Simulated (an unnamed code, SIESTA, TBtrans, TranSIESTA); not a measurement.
# BN in line between two Au chains (relaxed at zero bias, lead layers held): electron transport, part 3 of 5

A study of how the conductance of BN in line between two Au chains (relaxed at zero bias, lead layers held) changes with the level of theory. The current runs along the third cell vector; the first and last atoms are layers of the leads.

SIESTA 5.4.2, the unnamed code, TranSIESTA 5.4.2 and TBtrans 5.4.2; PBE, numerical atomic orbitals (DZP), PseudoDojo norm-conserving files converted to PSML; other levels are named step by step (the session's first sound run).

So far. Step 3 (The same cell by plane waves): At the Fermi level the transmission is 0.215. Step 4 (One principal layer of the lead): SIESTA lists orbital radii in bohr. The longest on the lead's atoms, 6.13 bohr, is 3.24 Å, so two such orbitals overlap up to 6.49 Å; the nearest atoms of layers two apart are 10.40 Å apart. The projectors of the pseudopotentials let the Hamiltonian reach a little farther than the overlap.

## Step 5: The junction at zero bias, case PBE, DZP

This step: PBE, numerical atomic orbitals (DZP), PseudoDojo norm-conserving files converted to PSML; open system by non-equilibrium Green functions (TranSIESTA 5.4.2).

System of this step: BN in line between two Au chains as built, then relaxed. The cell holds 12 atoms: 10 Au, 1 B and 1 N. Its edges and angles: a = 9.000 Å, b = 9.000 Å, c = 28.625 Å, α = 90.0°, β = 90.0°, γ = 90.0°. Regions: left electrode layer, 3 atoms (3 Au); scattering region, 6 atoms (4 Au, 1 B and 1 N); right electrode layer, 3 atoms (3 Au). Vacuum lies along a and b. The structure's axis is c.

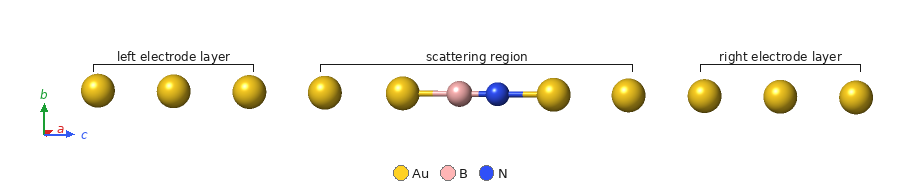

The cell of this step (gold yellow, boron pink, nitrogen blue).

The scattering region is made self-consistent with the leads attached; the density comes from a contour in the complex plane, and the charge is free to flow in or out.

File DEV.fdf:

```
SystemLabel DEV
NumberOfAtoms 12
NumberOfSpecies 3
%block ChemicalSpeciesLabel
  1 79 Au
  2 5 B
  3 7 N
%endblock ChemicalSpeciesLabel
LatticeConstant 1.0 Ang
%block LatticeVectors
  9.000000 0.000000 0.000000
  0.000000 9.000000 0.000000
  0.000000 0.000000 28.625000
%endblock LatticeVectors
AtomicCoordinatesFormat Ang
%block AtomicCoordinatesAndAtomicSpecies
  4.500000 4.500000 1.300000 1
  4.500000 4.500000 3.900000 1
  4.500000 4.500000 6.500000 1
  4.500000 4.500000 9.090996 1
  4.500000 4.500000 11.763520 1
  4.500000 4.500000 13.712372 2
  4.500000 4.500000 15.020248 3
  4.500000 4.500000 16.943531 1
  4.500000 4.500000 19.514649 1
  4.500000 4.500000 22.125000 1
  4.500000 4.500000 24.725000 1
  4.500000 4.500000 27.325000 1
%endblock AtomicCoordinatesAndAtomicSpecies
XC.Functional GGA
XC.Authors PBE
PAO.BasisSize DZP
PAO.EnergyShift 0.01 Ry
PAO.SplitNorm 0.15
Mesh.Cutoff 300 Ry
ElectronicTemperature 300 K
Spin non-polarized
MaxSCFIterations 200
SCF.MustConverge true
SCF.DM.Tolerance 0.002
SCF.H.Tolerance 0.03 eV
TS.SCF.DM.Tolerance 0.0001
TS.SCF.H.Tolerance 2.205e-04 Ry
SCF.Mixer.Method Pulay
SCF.Mixer.Weight 0.1
SCF.Mixer.History 10
WriteMullikenPop 1
%block kgrid.MonkhorstPack
  1 0 0 0.0
  0 1 0 0.0
  0 0 6 0.0
%endblock kgrid.MonkhorstPack
%block TS.Elecs
  Left
  Right
%endblock TS.Elecs
%block TS.Elec.Left
  HS ELEC.TSHS
  DM-init bulk
  chemical-potential Left
  semi-inf-direction -A3
  electrode-position 1
  bulk true
  Eta 0.0001 eV
  Out-of-core true
  tbt.Out-of-core false
%endblock TS.Elec.Left
%block TS.Elec.Right
  HS ELEC.TSHS
  DM-init bulk
  chemical-potential Right
  semi-inf-direction +A3
  electrode-position end -1
  bulk true
  Eta 0.0001 eV
  Out-of-core true
  tbt.Out-of-core false
%endblock TS.Elec.Right
%block TS.ChemPots
  Left
  Right
%endblock TS.ChemPots
%block TS.ChemPot.Left
  mu V/2
  contour.eq
    begin
      C-Left
      T-Left
    end
%endblock TS.ChemPot.Left
%block TS.Contour.C-Left
  part circle
  from -130.0 eV + V/2 to -10 kT + V/2
  points 40
  method g-legendre
%endblock TS.Contour.C-Left
%block TS.Contour.T-Left
  part tail
  from prev to inf
  points 10
  method g-fermi
%endblock TS.Contour.T-Left
%block TS.ChemPot.Right
  mu -V/2
  contour.eq
    begin
      C-Right
      T-Right
    end
%endblock TS.ChemPot.Right
%block TS.Contour.C-Right
  part circle
  from -130.0 eV - V/2 to -10 kT - V/2
  points 40
  method g-legendre
%endblock TS.Contour.C-Right
%block TS.Contour.T-Right
  part tail
  from prev to inf
  points 10
  method g-fermi
%endblock TS.Contour.T-Right
TS.Elecs.Neglect.Principal true
TS.Contours.Eq.Pole 2.5 eV
%block TS.Contours.nEq
  neq
%endblock TS.Contours.nEq
%block TS.Contour.nEq.neq
  part line
  from -|V|/2 - 5 kT to |V|/2 + 5 kT
  delta 0.02 eV
  method mid-rule
%endblock TS.Contour.nEq.neq
SaveElectrostaticPotential true
DM.UseSaveDM true
SolutionMethod transiesta
TS.Voltage 0 eV
TS.SCF.dQ.Converge false
TS.Contours.nEq.Eta 0.005 eV
```

Launch:

```console
OMP_NUM_THREADS=1 mpirun -n 2 siesta DEV.fdf > dzp.scf0.out
```

The program printed:

```text
[set-up: chosen lines alone; mixer, timer, moment and ruler lines and repeats of a warning are left out throughout]
                           *  WELCOME TO SIESTA  *
reinit: Reading from file DEV.fdf
reinit: System Label: DEV
Semicore shell(s) with  8 electrons included in the valence for Au
# WARNING: This information might be incomplete!
siesta: System type = chain
initatomlists: Number of atoms, orbitals, and projectors:     12   216   266
redata: Spin configuration                          = none
redata: Mesh Cutoff                                 =   300.0000 Ry
redata: Max. number of SCF Iter                     =      200
Total number of electrons:   198.000000
siesta: k-grid: Number of k-points = 4
ts: Voltage                                         =    0.0000 Volts
ts: Electronic temperature                          =  300.000000 K
ts: Solution method                                 =    BTD
ts:           >> Electrodes <<
ts: >> Left
ts:   Semi-infinite direction for electrode         = negative wrt. E3
ts:   Chemical shift                                =    0.000000 eV
ts:   Electronic temperature                        =  300.000000 K
ts:   Bulk H, S in electrode region                 =    T
ts: >> Right
ts:   Semi-infinite direction for electrode         = positive wrt. E3
ts:   Chemical shift                                =    0.000000 eV
ts:   Electronic temperature                        =  300.000000 K
ts:   Bulk H, S in electrode region                 =    T
ts:            >> Residual contour <<
ts:    Number of poles                              =   16
ts:          >> Equilibrium contour <<
 Left principal cell is perfect!
 Right principal cell is perfect!
Attempting to read DM, EDM from TSDE file... Failed...
Attempting to read DM from file... Failed...
transiesta: Initialization run using siesta
InitMesh: MESH = 96 x 96 x 300 = 2764800
InitMesh: Mesh cutoff (required, used) =   300.000   303.566 Ry
[...]
iscf     Eharris(eV)        E_KS(eV)     FreeEng(eV)     dDmax    Ef(eV) dHmax(eV)
   scf:    1   -40318.153968   -40541.210780   -40541.244766  2.877164 -1.376290 37.667981
   scf:    2   -40488.985638   -40570.206188   -40570.206308  0.985566 -1.843531 63.088645
   scf:    3   -40509.019069   -40590.485080   -40590.487055  0.887650 -2.659154 37.759814
   scf:    4   -40531.332541   -40607.278731   -40607.279585  0.593906 -2.957399 33.287198
   scf:    5   -40496.971495   -40589.751062   -40589.756349  0.548151 -4.123972 52.206745
   scf:    6   -40612.829785   -40640.063128   -40640.138256  0.784819 -4.537275 10.725093
   scf:    7   -40476.317507   -40595.791406   -40595.830399  0.647345 -4.303773 51.569905
   scf:    8   -40629.971045   -40641.592781   -40641.666227  1.087717 -4.686289 16.142928
   scf:    9   -40646.406686   -40647.496957   -40647.584440  0.669379 -5.353874  8.540655
   scf:   10   -40647.984219   -40647.986362   -40648.069847  0.201543 -5.246784  6.618534
   scf:   11   -40647.991536   -40647.989117   -40648.072393  0.004603 -5.247226  6.573860
   scf:   12   -40648.852558   -40648.951163   -40649.025931  0.137812 -5.360880  2.442070
   scf:   13   -40648.890738   -40648.963207   -40649.039785  0.040267 -5.345364  3.274416
   scf:   14   -40649.254598   -40649.175473   -40649.256851  0.084039 -5.342349  1.512807
   scf:   15   -40649.216518   -40649.200535   -40649.283558  0.031584 -5.337501  0.875682
   scf:   16   -40649.158845   -40649.205297   -40649.288454  0.019313 -5.331092  0.669783
   scf:   17   -40649.215366   -40649.213960   -40649.298065  0.028260 -5.333759  0.453545
   scf:   18   -40649.217289   -40649.215821   -40649.299748  0.006588 -5.338521  0.318143
   scf:   19   -40649.215129   -40649.215898   -40649.299387  0.011811 -5.344563  0.274316
   scf:   20   -40649.218736   -40649.218087   -40649.301601  0.002496 -5.347707  0.041672
   scf:   21   -40649.217781   -40649.217981   -40649.301563  0.002090 -5.349719  0.076343
   scf:   22   -40649.218158   -40649.218133   -40649.301724  0.000760 -5.350343  0.011037
SCF Convergence by DM+H criterion
max |DM_out - DM_in|         :     0.0007599324
max |H_out - H_in|      (eV) :     0.0110373347
SCF cycle converged after 22 iterations
[...]
*  WELCOME TO TRANSIESTA  *
[...]
transiesta: Initializing bulk DM in electrodes.
[...]
transiesta: Charge distribution, target =    198.00000
Total charge                  [Q]  :    198.05997
Device                        [D]  :     83.60730
Left                          [E1] :    56.55667
Left                 / device [C1] :     0.47051
Right                         [E2] :    56.55667
Right                / device [C2] :     0.42549
Other                         [O]  :      0.44333
Excess charge                [dQ]  :  5.99706E-02
ts-q:         D        E1        C1        E2        C2         dQ
ts-q:    83.512    56.557     0.480    56.557     0.449 -0.232E-02
[...]
iscf     Eharris(eV)        E_KS(eV)     FreeEng(eV)     dDmax    Ef(eV) dHmax(eV)
[... further lines left out ...]
ts-q:    83.438    56.557     0.469    56.557     0.430 -0.106E+00
ts-scf:    7   -48040.399493   -48041.205128   -48041.205128  0.011589 -5.350343  1.618740
ts-q:    83.970    56.557     0.467    56.557     0.423  0.417E+00
ts-scf:    8   -48044.515585   -48043.563859   -48043.563859  0.050095 -5.350343  4.693703
ts-q:    83.635    56.557     0.468    56.557     0.428  0.879E-01
ts-scf:    9   -48040.745000   -48042.300974   -48042.300974  0.031269 -5.350343  0.726096
ts-q:    83.683    56.557     0.467    56.557     0.427  0.134E+00
ts-scf:   10   -48042.714833   -48042.518409   -48042.518409  0.004473 -5.350343  1.254499
ts-q:    83.605    56.557     0.468    56.557     0.428  0.571E-01
ts-scf:   11   -48041.749964   -48042.139113   -48042.139113  0.007381 -5.350343  0.346347
ts-q:    83.545    56.557     0.468    56.557     0.429 -0.178E-02
ts-scf:   12   -48041.496821   -48041.824546   -48041.824546  0.005839 -5.350343  0.382237
ts-q:    83.579    56.557     0.468    56.557     0.428  0.317E-01
ts-scf:   13   -48042.180856   -48042.005607   -48042.005607  0.003330 -5.350343  0.036554
ts-q:    83.586    56.557     0.468    56.557     0.428  0.385E-01
ts-scf:   14   -48042.076410   -48042.041337   -48042.041337  0.000662 -5.350343  0.119599
ts-q:    83.569    56.557     0.468    56.557     0.428  0.220E-01
ts-scf:   15   -48041.865039   -48041.953347   -48041.953347  0.001631 -5.350343  0.084168
ts-q:    83.581    56.557     0.468    56.557     0.428  0.339E-01
ts-scf:   16   -48042.079570   -48042.017076   -48042.017076  0.001163 -5.350343  0.061837
ts-q:    83.576    56.557     0.468    56.557     0.428  0.289E-01
ts-scf:   17   -48041.964041   -48041.990470   -48041.990470  0.000488 -5.350343  0.000673
ts-q:    83.576    56.557     0.468    56.557     0.428  0.289E-01
ts-scf:   18   -48041.989912   -48041.990189   -48041.990189  0.000025 -5.350343  0.000042
SCF Convergence by DM+H criterion
max |DM_out - DM_in|         :     0.0000254741
max |H_out - H_in|      (eV) :     0.0000417289
     Q(TS) - Q(dev)          :     0.0288546484
SCF cycle converged after 18 iterations
[...]
siesta: E_KS(eV) =           -40649.4720
[...]
Max    0.532366    constrained
[...]
Max    0.455881    constrained
[...]
transiesta: Charge distribution, target =    198.00000
Total charge                  [Q]  :    198.02885
Device                        [D]  :     83.57591
Left                          [E1] :    56.55667
Left                 / device [C1] :     0.46788
Right                         [E2] :    56.55667
Right                / device [C2] :     0.42840
Other                         [O]  :      0.44333
Excess charge                [dQ]  :  2.88546E-02
[...]
siesta: Final energy (eV):
siesta:  Band Struct. =   -6594.671222
siesta:       Kinetic =   11872.706656
siesta:       Hartree =   28997.941347
siesta:         Edftu =       0.000000
siesta:       Eso     =       0.000000
siesta:    Ext. field =       0.000000
siesta:         Exch. =   -6786.322143
siesta:         Corr. =    -410.374283
siesta:     Bulk bias =       0.000000
siesta:   Exch.-corr. =   -7196.696426
siesta:  Ion-electron =  -71257.468652
siesta:       Ion-ion =   -3065.954965
siesta:       Ekinion =       0.000000
siesta: D3 dispersion =       0.000000
siesta:         Total =  -40649.472040
ts:         E-dN  =       0.000000
ts:     Band Stru =   -2717.402223
ts:       Kinetic =    4884.913749
ts:      Ion-elec =  -71662.193894
ts:         Total =  -48041.990189
siesta:         Fermi =      -5.350343
siesta: Atomic forces (eV/Ang):
siesta:      1    0.000000    0.000000   -0.007820
siesta:      2    0.000000    0.000000   -0.100002
siesta:      3   -0.000000    0.000000    0.297605
siesta:      4    0.000000    0.000000   -0.266376
siesta:      5   -0.000000    0.000000   -0.016551
siesta:      6    0.000000    0.000000    0.075695
siesta:      7   -0.000000    0.000000   -0.055450
siesta:      8    0.000000    0.000000    0.031807
siesta:      9    0.000000    0.000000    0.455881
siesta:     10    0.000000   -0.000000   -0.532366
siesta:     11    0.000000    0.000000    0.126555
siesta:     12    0.000000    0.000000    0.006082
siesta: ----------------------------------------
siesta:    Tot    0.000000    0.000000    0.015061
[...]
WARNING: BASIS_ENTHALPY and BASIS_HARRIS_ENTHALPY files are deprecated. They will be removed in future releases.
[...]
Mulliken Atomic Populations:
Atom #   charge [q] valence [e]  Species
     1     0.000000   19.000000  Au
     2     0.000096   18.999904  Au
     3    -0.012367   19.012367  Au
     4     0.010874   18.989126  Au
     5     0.306962   18.693038  Au
     6    -0.652499    3.652499  B
     7     0.093695    4.906305  N
     8     0.258946   18.741054  Au
     9    -0.042026   19.042026  Au
    10     0.007299   18.992701  Au
    11     0.000166   18.999834  Au
    12    -0.000000   19.000000  Au
--------------------
 Total    -0.028855
[...]
dhscf: Vacuum level (max, mean) =    0.633101    0.219997 eV
[...]
Job completed
Job completed
```

Numbers from this step:

```
orbitals                         : 216
excess charge of the open region : 0.0289 e
```

The open region is not held to a fixed charge; it ends 0.029 electron over neutrality, which is small.

## Step 6: Transmission at zero bias, case PBE, DZP

This step: PBE, numerical atomic orbitals (DZP), PseudoDojo norm-conserving files converted to PSML; open system by non-equilibrium Green functions (TBtrans 5.4.2).

T(E) comes from the Green function of the saved Hamiltonian with both leads attached, energy by energy.

File TBT.fdf:

```
TS.Voltage 0 eV
%block TBT.k
  1 0 0 0.0
  0 1 0 0.0
  0 0 1 0.0
%endblock TBT.k
%block TBT.Contour.line
  from -2.0125 eV to 2.0125 eV
  delta 0.025 eV
  method mid-rule
%endblock TBT.Contour.line
TBT.T.Bulk true
TBT.DOS.Gf true
TBT.T.Eig 3
TBT.Elecs.Eta 0.0001 eV
TBT.DOS.A true
TBT.Current.Orb true
%include DEV.fdf
```

Launch:

```console
OMP_NUM_THREADS=1 mpirun -n 2 tbtrans TBT.fdf > dzp.tbt0.out
```

The program printed:

```text
[set-up: chosen lines alone; mixer, timer, moment and ruler lines and repeats of a warning are left out throughout]
                           *  WELCOME TO TBtrans  *
reinit: Reading from file TBT.fdf
reinit: System Label: DEV
tbt: Number of transport k-points = 1
tbt: Electronic temperature (reference)             =  300.0000 K
tbt: No applied bias
tbt:           >> Electrodes <<
tbt: >> Left
tbt:   Chemical shift                               =    0.000000 eV
tbt:   Electronic temperature                       =  300.000000 K
tbt:   Electrode self-energy imaginary Eta          =  0.1000E-03 eV
tbt: >> Right
tbt:   Chemical shift                               =    0.000000 eV
tbt:   Electronic temperature                       =  300.000000 K
tbt:   Electrode self-energy imaginary Eta          =  0.1000E-03 eV
ts:              >> TBtrans contour <<
 Left principal cell is perfect!
 Right principal cell is perfect!
Region (6): [A]-device
  [ 4 -- 9 ]
  [ 1 -- 3 ]
  [ 4 -- 5 ]
  [ 10 -- 12 ]
  [ 8 -- 9 ]
Region (4): [TRI] device region
tbt: Estimated file size of DEV.TBT.nc: 4.441 MB
[...]
Currents (ensure entire Fermi function window):
Left -> Right, V [V] / I [A]:  0.00000     V /  0.00000     A
Left -> Right, V [V] / P [W]:  0.00000     V /  0.00000     W
```

This step gave:

* transmission at the Fermi level: 0.2293
* open channels of the lead: 0.9996
* conductance: 0.4728 G₀
* thermopower: 92.07 μV/K

One spin. Transmission against energy, zero at the Fermi level:

| energy (eV) | transmission |
| --- | --- |
| -2.000 | 0.551 |
| -1.800 | 0.511 |
| -1.600 | 0.471 |
| -1.400 | 0.454 |
| -1.200 | 0.525 |
| -1.075 | 0.916 |
| -1.000 | 0.865 |
| -0.800 | 0.830 |
| -0.600 | 0.907 |
| -0.400 | 0.940 |
| -0.200 | 0.973 |
| -0.075 | 1.05 |
| 0.000 | 0.229 |
| 0.200 | 0.150 |
| 0.400 | 0.111 |
| 0.600 | 0.0894 |
| 0.800 | 0.0765 |
| 1.000 | 0.0682 |
| 1.200 | 0.0625 |
| 1.400 | 0.0583 |
| 1.600 | 0.0551 |
| 1.800 | 0.0526 |
| 2.000 | 0.0504 |

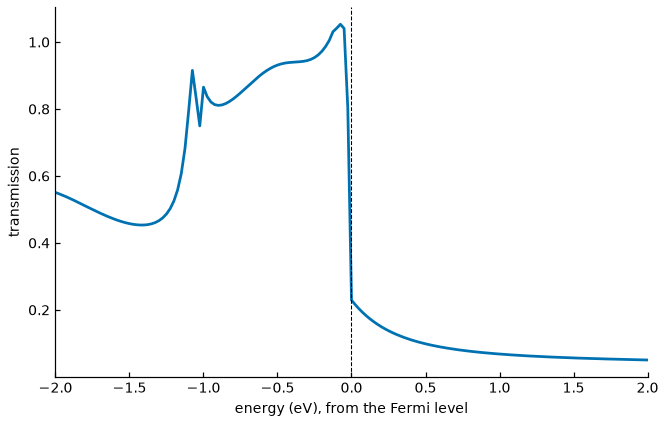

Transmission, plotted against energy.

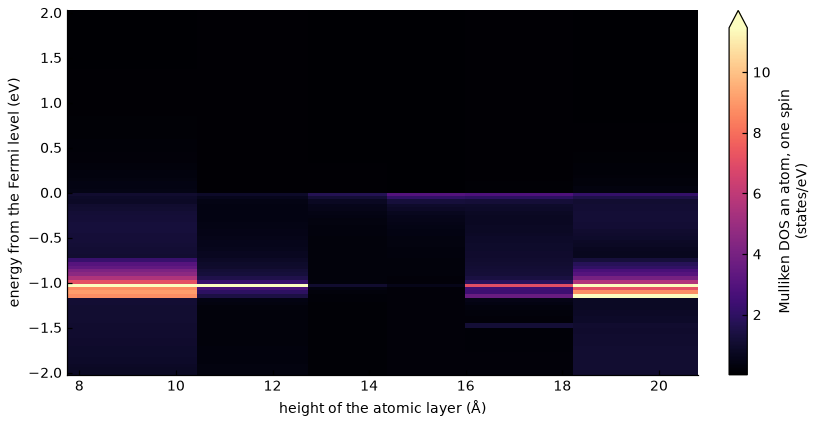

Mulliken DOS an atom, one spin over height of the atomic layer and energy from the Fermi level.

One spin. Table of open channels of the lead by energy, zero at the Fermi level:

| energy (eV) | open channels of the lead |
| --- | --- |
| -2.0000 | 3.00 |
| -1.7500 | 3.00 |
| -1.5000 | 3.00 |
| -1.2500 | 3.00 |
| -1.0000 | 5.99 |
| -0.7500 | 5.99 |
| -0.5000 | 4.00 |
| -0.2500 | 4.00 |
| 0.0000 | 1.000 |
| 0.2500 | 1.000 |
| 0.5000 | 1.000 |
| 0.7500 | 1.000 |
| 1.0000 | 1.000 |
| 1.2500 | 1.000 |
| 1.5000 | 1.000 |
| 1.7500 | 1.000 |
| 2.0000 | 1.000 |

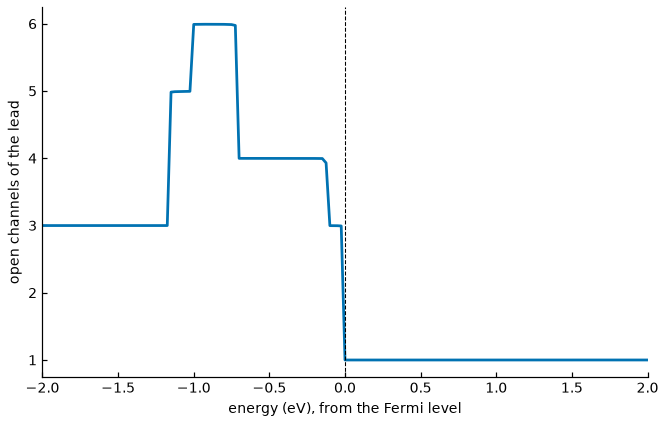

Open channels of the lead, plotted against energy.

The eigenchannel transmission by energy, zero at the Fermi level:

| energy (eV) | channel 1 | channel 2 | channel 3 |
| --- | --- | --- | --- |
| -2.000 | 0.243 | 0.243 | 0.0642 |
| -1.800 | 0.222 | 0.222 | 0.0675 |
| -1.600 | 0.198 | 0.198 | 0.0757 |
| -1.400 | 0.178 | 0.178 | 0.0978 |
| -1.200 | 0.194 | 0.166 | 0.166 |
| -1.000 | 0.543 | 0.161 | 0.161 |
| -0.800 | 0.497 | 0.167 | 0.167 |
| -0.600 | 0.538 | 0.184 | 0.184 |
| -0.400 | 0.495 | 0.223 | 0.223 |
| -0.200 | 0.367 | 0.303 | 0.303 |
| 0.000 | 0.229 | 7.4e-6 | 7.4e-6 |
| 0.200 | 0.150 | 6.1e-10 | 6.1e-10 |
| 0.400 | 0.111 | 3.8e-11 | 3.8e-11 |
| 0.600 | 0.0894 | 6.5e-12 | 6.5e-12 |
| 0.800 | 0.0765 | 1.8e-12 | 1.8e-12 |
| 1.000 | 0.0682 | 6.8e-13 | 6.8e-13 |
| 1.200 | 0.0625 | 3.2e-13 | 3.2e-13 |
| 1.400 | 0.0583 | 1.8e-13 | 1.8e-13 |
| 1.600 | 0.0551 | 1.1e-13 | 1.1e-13 |
| 1.800 | 0.0526 | 8.3e-14 | 8.3e-14 |
| 2.000 | 0.0504 | 6.7e-14 | 6.7e-14 |

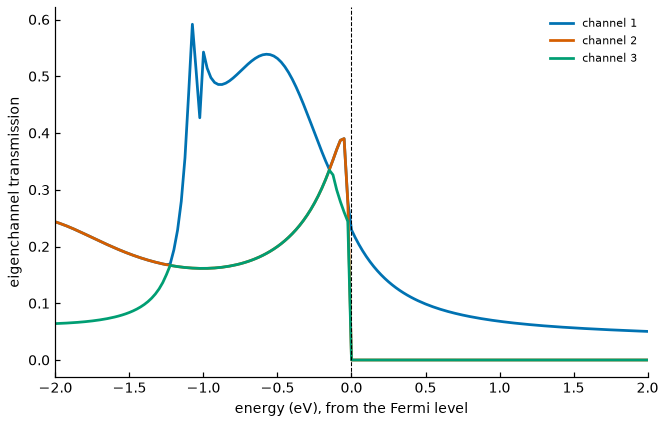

Eigenchannel transmission, plotted against energy.

The conductance is 0.473 G0. That is a thermal mean; T at the Fermi level itself gives 0.229 G0. By hand: With G0 = 2e²/h = 77.48 µS, G = 0.473 × 77.48 µS = 36.6 µS, a resistance of 27.3 kΩ.

## Step 7: The junction at zero bias, case periodic cell

This step: PBE, numerical atomic orbitals (DZP), PseudoDojo norm-conserving files converted to PSML; periodic run of the junction (SIESTA 5.4.2).

Changed here: periodic cell. A periodic run needs no contour and no self-energies in its cycle; at zero bias it agrees with the open one where the leads screen well.

Edit DEV.fdf of step 5 so:

```diff
@@ -39,6 +39,4 @@
 SCF.MustConverge true
-SCF.DM.Tolerance 0.002
-SCF.H.Tolerance 0.03 eV
-TS.SCF.DM.Tolerance 0.0001
-TS.SCF.H.Tolerance 2.205e-04 Ry
+SCF.DM.Tolerance 0.0001
+SCF.H.Tolerance 0.001 eV
 SCF.Mixer.Method Pulay
@@ -135,5 +133,3 @@
 DM.UseSaveDM true
-SolutionMethod transiesta
-TS.Voltage 0 eV
-TS.SCF.dQ.Converge false
-TS.Contours.nEq.Eta 0.005 eV
+SolutionMethod diagon
+TS.HS.Save true
```

Launch:

```console
OMP_NUM_THREADS=1 mpirun -n 2 siesta DEV.fdf > periodic.scf0.out
```

The program printed:

```text
[...]
initatomlists: Number of atoms, orbitals, and projectors:     12   216   266
siesta: k-grid: Number of k-points = 4
Attempting to read DM from file... Failed...
InitMesh: MESH = 96 x 96 x 300 = 2764800
[...]
iscf     Eharris(eV)        E_KS(eV)     FreeEng(eV)     dDmax    Ef(eV) dHmax(eV)
[...]
scf:   33   -40649.218128   -40649.218144   -40649.301733  0.000343 -5.384757  0.000937
   scf:   34   -40649.218097   -40649.218122   -40649.301730  0.000341 -5.384905  0.009901
   scf:   35   -40649.218146   -40649.218136   -40649.301733  0.000242 -5.385021  0.001984
   scf:   36   -40649.218127   -40649.218132   -40649.301733  0.000088 -5.385033  0.000430
[...]
SCF Convergence by DM+H criterion
max |DM_out - DM_in|         :     0.0000878982
max |H_out - H_in|      (eV) :     0.0004298770
SCF cycle converged after 36 iterations
siesta:         Total =  -40649.218132
siesta:         Fermi =      -5.385033
dhscf: Vacuum level (max, mean) =    0.608184    0.171958 eV
Job completed
```

Counted from each run's Fermi level, the end layer's on-site energies lie 0.028 eV from those of the bulk electrode, a small step on average.

(Continued in part 4 of 5.)

[Logs are printed without paths, hosts, clocks, repeated set-up lines and the standing remarks that a program may print on its own settings, such as how far it seeks lower states.]

[Hosts, paths, dates, database ids (printed as entryN), source tags and the programs' standing remarks are cut or masked in the printed files.]

[The hand estimate by Mott's formula is printed only where it lies within 25 % of the full integral.]
